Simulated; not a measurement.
# From PBE to G0W0: Ti2CO2 (MXene monolayer)

How far does one-shot GW move the PBE gap of Ti2CO2 (MXene monolayer)?

Main program and level: unnamed code; PBE, then G0W0 on it, plane waves, PAW.

### 1. Starting point

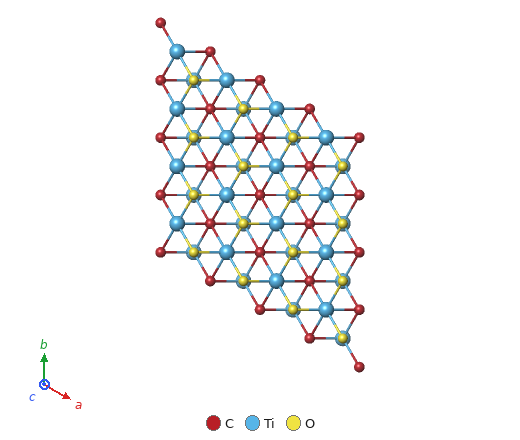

Start, viewed from above; carbon red, titanium blue, oxygen yellow. 4×4×1 cells are drawn. Some periodic images of atoms are drawn too.

The cell holds 5 atoms: 1 C, 2 Ti and 2 O. Its edges and angles: a = 3.030 Å, b = 3.030 Å, c = 36.200 Å, α = 90.0°, β = 90.0°, γ = 120.0°. It derives from C1O2Ti2. Vacuum lies along c.

The start is a generated structure, not a measured one. At the settings of the band run the largest force is still 0.10 eV/Å. The Coulomb interaction is cut off across the vacuum.

### 2. Relaxation

A relaxation at this level of theory: leftover forces would pass straight into the levels.

This step: DFT, PBE-D3(BJ), plane waves, PAW; PAW set soft_1.

Input file input.yaml:

```yaml
crystal:
  lattice:
    - [3.03, 0.0, 0.0]
    - [-1.515, 2.6240569735, 0.0]
    - [0.0, 0.0, 36.2]
  atoms:
    - { symbol: C, position: [0.0, 0.0, 0.5] }
    - { symbol: Ti, position: [0.3333333333, 0.6666666667, 0.5359116022] }
    - { symbol: Ti, position: [0.6666666667, 0.3333333333, 0.4640883978] }
    - { symbol: O, position: [0.6666666667, 0.3333333333, 0.5621546961] }
    - { symbol: O, position: [0.3333333333, 0.6666666667, 0.4378453039] }
  periodic: [true, true, false]
kpoints:
  mp_grid: { grid: [9, 9, 1] }
hamiltonian:
  xc: pbe
  dispersion: d3bj
  pseudopotentials: { kind: paw, paw: { folder: soft_1 } }
scf:
  occupations: { method: fermi_dirac, width: 0.02 }
relax:
  f_tol: 0.01
  max_steps: 100
  cell: {}
output:
  write_density: true
  write_potential: true
  elf: true
  volumetric_format: npy
```

On the command line:

```
dft run input.yaml --threads 3 --pin off --max-ram 92160MiB --backend cuda --events-out ev --progress --plain --runs-dir out --devices 1 --max-vram 13GiB
```

Numbers of over 12 decimals in the logs are rounded to 6 here.

What it wrote:

```text
GPUs: using 1 of 1 available (devices: 1).
Engine: dft, x86_64-unknown-linux-gnu
Pseudopotentials: kind: paw
Pseudopotential: C, paw, valence charge 4, recommended cutoff 420 eV (normal), soft_1/C.paw
Pseudopotential: Ti, paw, valence charge 12, recommended cutoff 420 eV (normal), soft_1/Ti.paw
Pseudopotential: O, paw, valence charge 6, recommended cutoff 420 eV (normal), soft_1/O.paw
Functional definition: PBE
  parameter kappa = 0.804
  parameter beta = 0.066725
  exchange = pbe_x(kappa = kappa, mu = beta*pi^2/3)
  correlation = pbe_c(beta = beta)
device memory: the entry about to start is reckoned to put 1.8 GiB on a device that reports 39.0 GiB free (of which the cap on the GPU budget leaves the run 13.0 GiB)
GPU FFT provider: cuFFT
GPU libraries: cuBLAS 13.8.2, cuFFT 12.4.0, cuSOLVER 12.3.4
Crystal: 5 atoms, lattice volume = 287.822 Å³
Basis set: ecut = 420 eV, 5557 PW (Γ), exchange–correlation on 48×48×486 points (8 copies of the dense FFT grid, shifted against one another)
Bands: 25, of which v1, the nominal top of the filled ones, is band 20 counted from 1 (19 counted from 0)
Symmetry: 12 space group operations
Space group: P-3m1 (ITA 164), of the structure as read, at distance tolerance 6.6e-5 Å
k-points: 12 of 81
Non-local potential: C, projectors of the file, l = 0: 2, l = 1: 2, l = 2: 1
Non-local potential: Ti, projectors of the file, l = 0: 3, l = 1: 2, l = 2: 3, l = 3: 1
Non-local potential: O, projectors of the file, l = 0: 2, l = 1: 2, l = 2: 1
PAW form: soft (Blöchl's): semilocal exchange-correlation on the pseudo side does not see the compensation charge
PAW one-centre angular grid: C, 110 points (default); XC on 64 Gauss nodes
PAW one-centre angular grid: Ti, 590 points (default); XC on 64 Gauss nodes
PAW one-centre angular grid: O, 110 points (default); XC on 64 Gauss nodes
Initial density: superposition of atomic densities (neutral atoms: chi_scale 0, normalization atom)
Initial wavefunctions: pseudopotential atomic-orbital guess
GPU buffer pool allocated for 139968 grid points (all kernels)
GPU transforms: local potential and band sums: pruned to the plane-wave sphere, on 24×24×243
Functional: x = pbe(κ = 0.804, μ = 0.219515), c = pbe(β = 0.066725)
SCF iter   1: F=—  HF=-6398.685535 eV  |F-HF|=—  |Δ(HF+E_count)|=         —  Δρ=9.51e-2  dr2=3.11e1  ethr=3.10e-3  ⟨swp⟩=11.4  Hψ=2145  notcnv=0
preconditioner: auto → Resta (q_TF=auto, 1.964 Å⁻¹)  ε∞=1.9  [insulator: Δε(μ)=2.797 eV  Ē_g=11.055 eV  σ=0.020 eV  W_gap=1.00  n_scr=22 (ndim 8)  ℏωp=10.7 eV  f_vac=0.778  D(μ)=0.00/eV (n_scr^D=0)  ε∞_Penn≈1.9  vacuum switching on, ρ_ref=8.9e-3 e/Å³]
SCF iter   2: F=—  HF=-6396.921591 eV  |F-HF|=—  |Δ(HF+E_count)|=    1.76e0  Δρ=1.23e-1  dr2=4.94e1  ethr=3.10e-3  ⟨swp⟩=6.0  Hψ=1107  notcnv=0  defer=12
preconditioner: auto → LDOS  [insulator: Δε(μ)=0.083 eV  Ē_g=6.947 eV  σ=0.020 eV  W_gap=0.73  n_scr=22 (ndim 8)  ℏωp=10.7 eV  f_vac=0.784  D(μ)=1.68/eV (n_scr^D=10)  ε∞_Penn≈3.4  β→1.0]
SCF iter   3: F=—  HF=-6391.740298 eV  |F-HF|=—  |Δ(HF+E_count)|=    5.18e0  Δρ=1.64e-2  dr2=1.03e0  ethr=3.10e-3  ⟨swp⟩=5.3  Hψ=931  notcnv=0
SCF iter   4: F=—  HF=-6391.592106 eV  |F-HF|=—  |Δ(HF+E_count)|=   1.48e-1  Δρ=9.75e-3  dr2=3.03e-1  ethr=2.59e-3  ⟨swp⟩=2.9  Hψ=547  notcnv=0
SCF iter   5: F=—  HF=-6391.586121 eV  |F-HF|=—  |Δ(HF+E_count)|=   5.99e-3  Δρ=6.50e-3  dr2=1.69e-1  ethr=7.58e-4  ⟨swp⟩=4.5  Hψ=736  notcnv=0
SCF iter   6: F=—  HF=-6391.554458 eV  |F-HF|=—  |Δ(HF+E_count)|=   3.17e-2  Δρ=2.78e-3  dr2=2.26e-2  ethr=4.23e-4  ⟨swp⟩=2.8  Hψ=581  notcnv=0
SCF iter   7: F=—  HF=-6391.551771 eV  |F-HF|=—  |Δ(HF+E_count)|=   2.69e-3  Δρ=8.04e-4  dr2=1.16e-3  ethr=5.66e-5  ⟨swp⟩=4.0  Hψ=706  notcnv=0
SCF iter   8: F=—  HF=-6391.551263 eV  |F-HF|=—  |Δ(HF+E_count)|=   5.08e-4  Δρ=3.50e-4  dr2=1.87e-4  ethr=2.91e-6  ⟨swp⟩=3.8  Hψ=831  notcnv=0
SCF iter   9: F=—  HF=-6391.551023 eV  |F-HF|=—  |Δ(HF+E_count)|=   2.41e-4  Δρ=1.69e-4  dr2=6.34e-5  ethr=4.68e-7  ⟨swp⟩=3.1  Hψ=729  notcnv=0
SCF iter  10: F=—  HF=-6391.551465 eV  |F-HF|=—  |Δ(HF+E_count)|=   4.43e-4  Δρ=4.81e-5  dr2=3.81e-6  ethr=1.58e-7  ⟨swp⟩=3.9  Hψ=705  notcnv=0
SCF iter  11: F=-6391.551464 eV  HF=-6391.551464 eV  |F-HF|=1.74e-8  |Δ(HF+E_count)|=   1.56e-6  Δρ=5.03e-6  dr2=4.48e-8  ethr=2.50e-10  ⟨swp⟩=14.0  Hψ=3340  notcnv=0
SCF 1 converged in 11 iterations: F = -6391.551464 eV  dr2 = 4.48e-8
  greatest PAW one-centre occupation: 0.999 electrons in one spin orbital (limit 2), on the Ti atom at site 2 (counted from 0), in its partial waves of l = 0
relax step   1: F+E_penalty+E_count = -6391.55146359 eV  Δ(F+E_penalty+E_count) = +0.000e0 eV  max|allowed force component| = 6.889e-1 eV/Å  Δτ_max = 0.0000 Å  P = -4.284 N/m  Ω = 287.822 Å³  fix = [c, alpha, beta]  reactions: c +0.000 N/m  (11 SCF iters, dr2 threshold 1.00e-7 eV, accepted)
[...]
relax step   2: F+E_penalty+E_count = -6391.58660865 eV  Δ(F+E_penalty+E_count) = -3.515e-2 eV  max|allowed force component| = 2.431e-1 eV/Å  Δτ_max = 0.0324 Å  P = -1.674 N/m  Ω = 286.020 Å³  energy of the carried Pulay correction = +7.500e-4 eV  fix = [c, alpha, beta]  reactions: c -0.000 N/m  (7 SCF iters, dr2 threshold 5.00e-7 eV, accepted)
[...]
relax step   3: F+E_penalty+E_count = -6391.59106092 eV  Δ(F+E_penalty+E_count) = -4.452e-3 eV  max|allowed force component| = 1.221e-1 eV/Å  Δτ_max = 0.0123 Å  P = +0.599 N/m  Ω = 283.128 Å³  energy of the carried Pulay correction = +1.964e-3 eV  fix = [c, alpha, beta]  reactions: c +0.000 N/m  (7 SCF iters, dr2 threshold 5.00e-7 eV, accepted)
[...]
relax step   4: F+E_penalty+E_count = -6391.59193008 eV  Δ(F+E_penalty+E_count) = -8.692e-4 eV  max|allowed force component| = 4.880e-3 eV/Å  Δτ_max = 0.0075 Å  P = -0.011 N/m  Ω = 284.152 Å³  energy of the carried Pulay correction = +1.533e-3 eV  fix = [c, alpha, beta]  reactions: c -0.000 N/m  (6 SCF iters, dr2 threshold 5.00e-7 eV, accepted)
[...]
relax step   5: F+E_penalty+E_count = -6391.59050617 eV  Δ(F+E_penalty+E_count) = +1.424e-3 eV  max|allowed force component| = 5.399e-3 eV/Å  Δτ_max = 0.0000 Å  P = -0.052 N/m  Ω = 284.152 Å³  fix = [c, alpha, beta]  reactions: c -0.000 N/m  stress off target by 5.18e-2 N/m on what of the cell is left free  SCF on the basis re-selected at this cell (its energy is not comparable with the rows above)  (8 SCF iters)
[...]
relax step   6: F+E_penalty+E_count = -6391.59053585 eV  Δ(F+E_penalty+E_count) = -2.968e-5 eV  max|allowed force component| = 1.579e-3 eV/Å  Δτ_max = 0.0002 Å  P = +0.006 N/m  Ω = 284.088 Å³  energy of the carried Pulay correction = +2.630e-5 eV  fix = [c, alpha, beta]  reactions: c +0.000 N/m  (6 SCF iters, dr2 threshold 3.19e-9 eV, accepted)
[...]
relax step   7: F+E_penalty+E_count = -6391.59050536 eV  Δ(F+E_penalty+E_count) = +3.049e-5 eV  max|allowed force component| = 1.582e-3 eV/Å  Δτ_max = 0.0000 Å  P = +0.005 N/m  Ω = 284.088 Å³  fix = [c, alpha, beta]  reactions: c +0.000 N/m  stress off target by 5.34e-3 N/m on what of the cell is left free  SCF on the basis re-selected at this cell (its energy is not comparable with the rows above)  (6 SCF iters)
basis re-selected at this cell: Δ(F+E_penalty+E_count) = +3.049e-5 eV, ΔP = -0.000 N/m vs the last step (what re-selecting the basis moved, of the pressure what is left beyond the Pulay correction that the steps carried, after the strain that the cell walked since its last selection, with what the two solves' SCF thresholds leave and, on support functions, any second-order correction that the steps lacked; it is no m [...]
WARN: The output density's exchange-correlation potential varies sharply where the density is thin. Do not read a vacuum level from v_tot or v_xc, or from such a field of the output density. On a cell that repeats whose density bears no net charge and no dipole along the vacuum's axis use v_es (v_loc + v_h of the components); under efield.dipole_correction with no amplitude use v_es + v_field, which holds any externa [...]
SCF converged after 6 iterations
Free energy (F): -6391.590505 eV
Harris-Foulkes:  -6391.590505 eV  (|F-HF|=7.28e-11)
Internal energy: -6391.590495 eV  (E = F + TS)
E sigma→0 (E₀):  -6391.590500 eV
Entropy (-TS):   -0.000010 eV (-0.002 meV/atom)
Fermi energy:    -5.684859 eV
--- Per-component energies (eV) ---
  E_band       = -1036.443751
  E_kinetic    = 982.901191
  E_local      = -134574.513824  (includes V_loc(G=0)·N_el)
  E_nonlocal   = 244.545691
  E_hartree    = 66640.493287
  E_xc         = -424.967484
  E_vxc        = -534.898469  (∫ρ·V_xc dr)
  E_paw        = -2505.616158  (= ΣΔE_a)
  E_vpaw       = -435.466229  (= ΣTr[D̂ρ^β])
  E_aug_tail   = 0.001440  (compensation charges beyond the density's cutoff)
  E_ewald      = 63246.737449
  E_disp       = -1.172088  (pairwise vdW)
  E_smearing   = -0.000010  (= −TS)
  E_closure    = -0.000000  (closes the sum)
  Σ components = -6391.590505   (vs F -6391.590505, Δ=0.00e0)
--- Forces (eV/Å), atoms counted from 1 ---
  atom   1  C      0.00000000     0.00000000     0.00000000
  atom   2  Ti    -0.00000000    -0.00000000     0.00158200
  atom   3  Ti     0.00000000     0.00000000    -0.00158200
  atom   4  O      0.00000000    -0.00000000    -0.00057206
  atom   5  O     -0.00000000     0.00000000     0.00057206
  max |Σ_I F_I| component: 6.94e-18 eV/Å
--- 2D stress c σ (N/m, compression-positive) ---
        0.005338       0.000000       0.000000
       -0.000000       0.005338      -0.000000
        0.000000      -0.000000       0.000000
  P = ½ c Tr σ = 0.0053 N/m
--- Band table (eV; the first three rows and the last of 12) ---
  k-point 0: bands = [... 16 lower, -10.3484, -6.9724, -5.8338, -5.8338, -5.1739, -5.1739, -4.3456, -4.3456, ... 1 higher]
  k-point 1: bands = [... 16 lower, -10.0581, -6.9807, -6.7971, -6.5101, -5.0261, -4.5782, -4.3489, -4.2141, ... 1 higher]
  k-point 2: bands = [... 16 lower, -9.7348, -8.4594, -7.1564, -7.0768, -5.2126, -4.4011, -4.0481, -3.5436, ... 1 higher]
  k-point 11: bands = [... 16 lower, -9.9219, -9.0072, -8.7019, -8.7019, -4.6457, -4.2170, -4.2170, -3.3946, ... 1 higher]
  the weakly bound empty levels are not read free of the cell's end (no_gap_told)
--- Relaxed structure (5 steps of the walk, 5 accepted, 2 SCFs on fresh bases) ---
  F+E_penalty+E_count = -6391.59050536 eV   max|allowed force component| = 1.582e-3 eV/Å   (the final SCF, on the basis selected at the relaxed cell)
  cell:  # Å, volume = 284.0878 Å³
    - [3.010279, 0.0, 0]
    - [-1.505139, 2.606978, 0]
    - [0, 0, 36.2]
  atoms:
    - { symbol: C, position: [0, 0, 0.500000] }
    - { symbol: Ti, position: [0.333333, 0.666667, 0.535949] }
    - { symbol: Ti, position: [0.666667, 0.333333, 0.464051] }
    - { symbol: O, position: [0.666667, 0.333333, 0.561197] }
    - { symbol: O, position: [0.333333, 0.666667, 0.438803] }
```

It took 20 s on 1 × NVIDIA H100 80GB HBM3 (shared by 6 runs) with 3 threads of AMD EPYC 7R13 (Zen 3), shared host; peak memory 1 GiB.

Step by step:

| step | energy less that of the first step (eV) | largest force component (eV/Å) | volume (Å³) |
| --- | --- | --- | --- |
| 1 | 0.0000 | 0.6889 | 287.82 |
| 2 | -0.0351 | 0.2431 | 286.02 |
| 3 | -0.0396 | 0.1221 | 283.13 |
| 4 | -0.0405 | 0.0049 | 284.15 |
| 5* | -0.0390 | 0.0054 | 284.15 |
| 6 | -0.0391 | 0.0016 | 284.09 |
| 7* | -0.0390 | 0.0016 | 284.09 |

Relaxation steps marked * repeat the geometry before them on a plane-wave basis chosen anew for their cell, so energy and pressure can jump there.

Forces are held to the 12 operations that the run works with; a distortion that breaks them can't arise in this run.

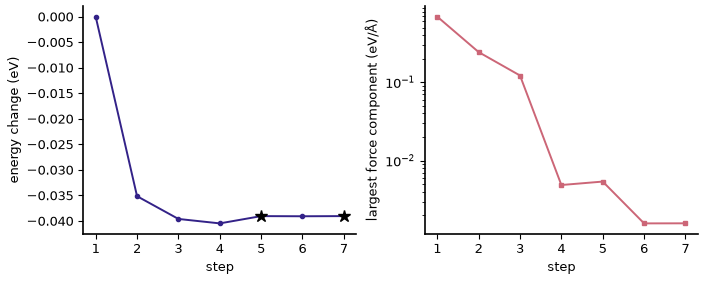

Energy and largest force along the relaxation. Stars mark steps on a basis chosen anew.

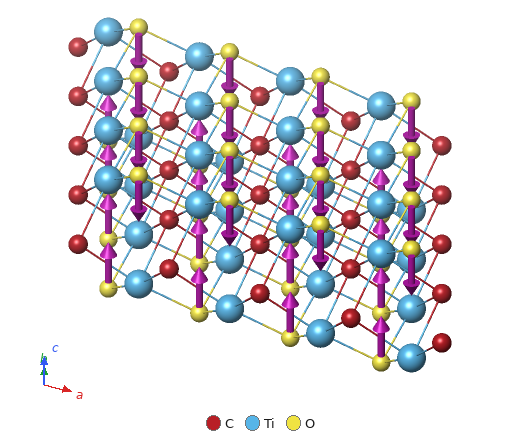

Displacements in the relaxation, exaggerated, measured against the changing cell; the longest in the cell stands for 0.03 Å. 4×4×1 cells are drawn. Some periodic images of atoms are drawn too.

```csv
cell as run,before,after,change
a (Å),3.030,3.010,-0.7 %
b (Å),3.030,3.010,-0.7 %
```

The atoms that moved most (Å, along periodic axes as changes of fractional coordinates times the final cell, across vacuum about the mean position):

```
atom     dx     dy      dz  length
  O4  0.000  0.000  -0.035   0.035
  O5  0.000  0.000   0.035   0.035
```

The relaxed structure:

```xyz
5
Lattice="3.0103 0.0000 0.0000 -1.5051 2.6070 0.0000 0.0000 0.0000 36.2000" Properties=species:S:1:pos:R:3
C     0.0000    0.0000   18.1000
Ti    0.0000    1.7380   19.4013
Ti    1.5051    0.8690   16.7987
O     1.5051    0.8690   20.3153
O     0.0000    1.7380   15.8847
```

### 3. Bands along the symmetry lines

Levels along a band path, at the cheap level, show where the edges lie and whether the meshes to come will hold them.

This step: DFT, PBE, plane waves, PAW; PAW set soft_1.

The cell differs from the one that the last finished run ended in (c 36.200 → 32.100 Å).

Input file input.yaml:

```yaml
crystal:
  lattice:
    - [3.0102786334, 0.0, 0.0]
    - [-1.5051393167, 2.606977769, 0.0]
    - [0.0, 0.0, 32.1]
  atoms:
    - { symbol: C, position: [0.0, 0.0, 0.5] }
    - { symbol: Ti, position: [0.3333333333, 0.6666666667, 0.5405404827] }
    - { symbol: Ti, position: [0.6666666667, 0.3333333333, 0.4594595173] }
    - { symbol: O, position: [0.6666666667, 0.3333333333, 0.5690138949] }
    - { symbol: O, position: [0.3333333333, 0.6666666667, 0.4309861051] }
  periodic: [true, true, false]
kpoints:
  mp_grid: { grid: [9, 9, 1] }
  band_path:
    path:
      - [0, 0, 0]
      - [0.5, 0, 0]
      - [0.3333333333333, 0.3333333333333, 0]
      - [0, 0, 0]
    npoints: 10
hamiltonian:
  xc: pbe
  pseudopotentials: { kind: paw, paw: { folder: soft_1 } }
scf:
  occupations: { method: fermi_dirac, width: 0.02 }
  n_extra_bands: 5
output:
  eigenvalues: true
  forces: true
  stress: true
  write_density: true
  write_potential: true
  elf: true
  volumetric_format: npy
```

What it wrote:

```text
[...]
GPUs: using 1 of 1 available (devices: 1).
[...]
GPU FFT provider: cuFFT
GPU libraries: cuBLAS 13.8.2, cuFFT 12.4.0, cuSOLVER 12.3.4
Crystal: 5 atoms, lattice volume = 251.912 Å³
Basis set: ecut = 420 eV, 4763 PW (Γ), exchange–correlation on 48×48×432 points (8 copies of the dense FFT grid, shifted against one another)
Bands: 25, of which v1, the nominal top of the filled ones, is band 20 counted from 1 (19 counted from 0)
Symmetry: 12 space group operations
[...]
k-points: 12 of 81
[...]
GPU buffer pool allocated for 124416 grid points (all kernels)
[...]
SCF iter   1: F=—  HF=-6397.643083 eV  |F-HF|=—  |Δ(HF+E_count)|=         —  Δρ=1.02e-1  dr2=3.10e1  ethr=3.10e-3  ⟨swp⟩=11.3  Hψ=2144  notcnv=0
[...]
SCF iter  11: F=-6390.418441 eV  HF=-6390.418441 eV  |F-HF|=1.09e-8  |Δ(HF+E_count)|=   1.55e-7  Δρ=2.99e-6  dr2=2.00e-8  ethr=2.50e-10  ⟨swp⟩=19.0  Hψ=3882  notcnv=0
SCF 1 converged in 11 iterations: F = -6390.418441 eV  dr2 = 2.00e-8
[...]
NSCF: frozen V_eff on 31 k-points, pencils in batches of 32, up to order 112
[...]
SCF converged after 11 iterations
Free energy (F): -6390.418441 eV
[...]
Internal energy: -6390.418430 eV  (E = F + TS)
E sigma→0 (E₀):  -6390.418435 eV
Entropy (-TS):   -0.000010 eV (-0.002 meV/atom)
Fermi energy:    -5.684760 eV
[...]
--- Forces (eV/Å), atoms counted from 1 ---
  atom   1  C     -0.00000000    -0.00000000     0.00000000
  atom   2  Ti     0.00000000    -0.00000000     0.10205408
  atom   3  Ti     0.00000000     0.00000000    -0.10205408
  atom   4  O     -0.00000000    -0.00000000     0.04984584
  atom   5  O      0.00000000     0.00000000    -0.04984584
  max |Σ_I F_I| component: 8.33e-17 eV/Å
--- 2D stress c σ (N/m, compression-positive) ---
        2.536971       0.000000       0.000000
        0.000000       2.536971       0.000000
        0.000000       0.000000       0.000000
  P = ½ c Tr σ = 2.5370 N/m
--- Band table (eV; the first three rows and the last of 12) ---
  k-point 0: bands = [... 16 lower, -10.3483, -6.9724, -5.8337, -5.8337, -5.1737, -5.1737, -4.3454, -4.3454, ... 1 higher]
  k-point 1: bands = [... 16 lower, -10.0581, -6.9805, -6.7970, -6.5100, -5.0259, -4.5780, -4.3487, -4.2139, ... 1 higher]
  k-point 2: bands = [... 16 lower, -9.7347, -8.4593, -7.1563, -7.0767, -5.2124, -4.4009, -4.0479, -3.5434, ... 1 higher]
  k-point 11: bands = [... 16 lower, -9.9218, -9.0071, -8.7019, -8.7019, -4.6455, -4.2169, -4.2169, -3.3944, ... 1 higher]
```

Run time: 13 s. Hardware: 1 × NVIDIA H100 80GB HBM3 (shared by 6 runs) with 3 threads; peak memory 0.99 GiB.

Reading the cycles: dr2 is the Hartree energy of the density residual (eV), the measure of convergence; HF is the Harris–Foulkes estimate of the energy, which meets the free energy F at convergence.

Numbers from this step:

```yaml
filled_bands: 20
gap: 0.3037 eV
valence_top_at: Γ
conduction_bottom_at: M
least_direct_gap: 0.6600 eV
cell_height: 32.10 Å
thickness_between_outer_atoms: 4.431 Å
ionisation_potential_top_face: 5.834 eV
electron_affinity_top_face: 5.530 eV
```

The gap is indirect, with the least direct gap 0.36 eV higher.

The electronic bands at the labelled points (eV, zero at the top of the highest nominally filled band):

```csv
point,band 17,band 18,band 19,band 20,band 21,band 22,band 23,band 24
Γ,-4.51,-1.14,0.00,0.00,0.66,0.66,1.49,1.49
M,-4.08,-3.59,-1.89,-1.52,0.30,1.59,2.23,2.27
K,-4.09,-3.17,-2.87,-2.87,1.19,1.62,1.62,2.44
Γ,-4.51,-1.14,0.00,0.00,0.66,0.66,1.49,1.49
```

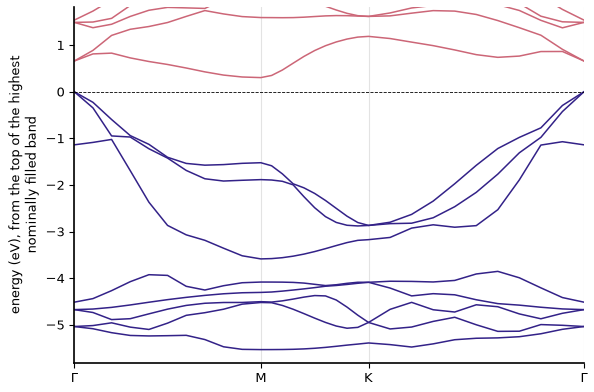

Electronic bands along the path; lines of filled and empty bands in two colours.

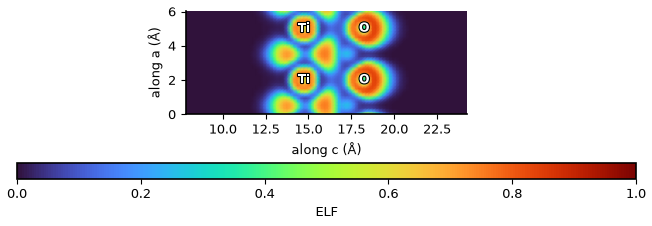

ELF in the ca plane at fractional y = 0.333, with atoms of Ti and O within 0.2 Å of it. It is the smooth field of the valence electrons, not physical close to the nuclei. The far vacuum is left out of the map.

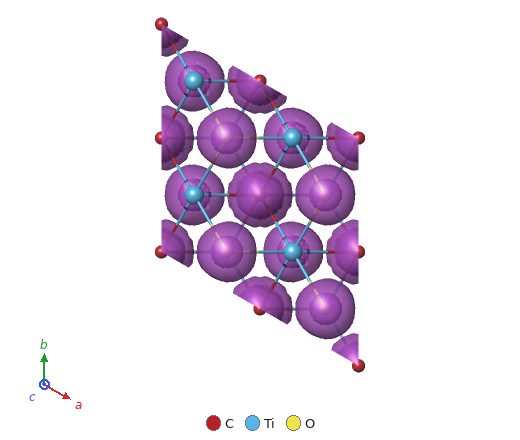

Surface of ELF = 0.76. 2×2×1 cells are drawn.

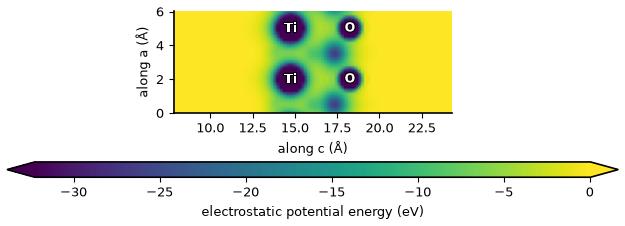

Electrostatic potential energy in the ca plane at fractional y = 0.333, with atoms of Ti and O within 0.2 Å of it. With pseudopotentials it is smooth inside the atoms' cores, unlike the true potential. The far vacuum is left out of the map.

(Continued in part 2 of 2.)

[Paths, hosts, dates, memory and timing lines, banners, echoed tables and standing remarks are left out of the program output.]

[Logs are printed without paths, hosts, clocks, repeated set-up lines and the standing remarks that a program may print on its own settings, such as how far it seeks lower states.]

[Runs of the session that timed out or met a known fault of the program may be left out.]

[Cells called generated may have been cut or substituted from an entry of the Crystallography Open Database or the Materials Project.]

[Hosts, paths, dates, database ids (printed as entryN), source tags and the programs' standing remarks are cut or masked in the printed files.]
